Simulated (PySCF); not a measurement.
## What a change does: single-point calculation on HCl

System: HCl.
Method of run 1: RKS PBE0-D4/def2-TZVPP, density fitting (PySCF 2.14.0).

The geometry comes from this level: PBE0-D4/def2-TZVP. Text and figures count atoms from 1; the logs count them from 0 in places.

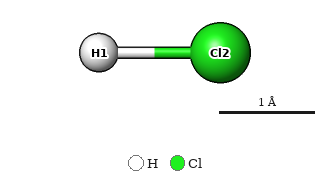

The structure as given in the input (ball-and-stick view, seen on its broad side; atoms are numbered from 1 in the order of the input). Bond lengths as drawn: Cl–H 1.28 Å.

Input file, run 1:
```python
import json, numpy as np
from pyscf import gto, scf, dft, mp, cc
EV, BOHR = 27.211386245988, 0.529177210903
mol = gto.M(atom="""
H 1.004187 0.990949 1.268016
Cl -0.239933 1.269592 1.368268
""", basis="def2-tzvpp", charge=0, spin=0, max_memory=7225, verbose=0)
def mean_field(mol, dm=None):
    mf = dft.RKS(mol, xc="pbe0").density_fit()
    mf.conv_tol = 1e-9; mf.grids.level = 4
    mf.kernel(dm0=dm)
    if not mf.converged: mf = mf.newton().run(mf.mo_coeff, mf.mo_occ)
    assert mf.converged
    return mf
def d4(mol):
    from pyscf.dispersion.dftd4 import DFTD4Dispersion
    real = gto.M(atom=[(mol.atom_pure_symbol(i), mol.atom_coord(i)) for i in range(2)], unit='B', charge=mol.charge, spin=None, basis='def2-svp', verbose=0)
    r = DFTD4Dispersion(real, xc="pbe0", atm=True).get_dispersion(grad=True); return r["energy"], r["gradient"]
def energy_and_gradient(mol, dm=None):
    mf = mean_field(mol, dm); e, g = d4(mol)
    return mf, (mf.e_tot + e) * EV, (mf.nuc_grad_method().kernel()[:2] + g) * EV / BOHR
out = {}
mf = mean_field(mol); e = d4(mol)[0]
out.update(energy=(mf.e_tot + e) * EV, converged=True, dispersion=e * EV)
out['s2'] = mf.spin_square()[0]; out['nelec'] = mol.nelec
print(f"Total energy {out['energy']:.6f} eV, <S^2> {out['s2']:.4f}")
json.dump(out, open("out.json", "w"), default=float)
```

Command:
```bash
OMP_NUM_THREADS=4 python run.py
```

Hardware: 4 threads of AMD EPYC, 23 GiB of memory available, shared host.

Output (run 1):
```
Total energy -12535.350929 eV, <S^2> 0.0000
```

For run 2 the input was changed thus:
```diff
-    mf = dft.RKS(mol, xc="pbe0").density_fit()
+    mf = dft.RKS(mol, xc="pbe").density_fit()
-    r = DFTD4Dispersion(real, xc="pbe0", atm=True).get_dispersion(grad=True); return r["energy"], r["gradient"]
+    r = DFTD4Dispersion(real, xc="pbe", atm=True).get_dispersion(grad=True); return r["energy"], r["gradient"]
```

Predict how the results change.

The total energies belong to different models, so their difference says nothing on which is more stable or more accurate. The functional changes from PBE0 to PBE.

Output (run 2):
```
Total energy -12534.317819 eV, <S^2> 0.0000
```

The two runs side by side:

```tsv
quantity	run 1	run 2
outcome	converged	converged
total energy (hartree)	−460.665650	−460.627684
basis functions	56	56
wall time (shared host)	0.6 s	0.7 s
```
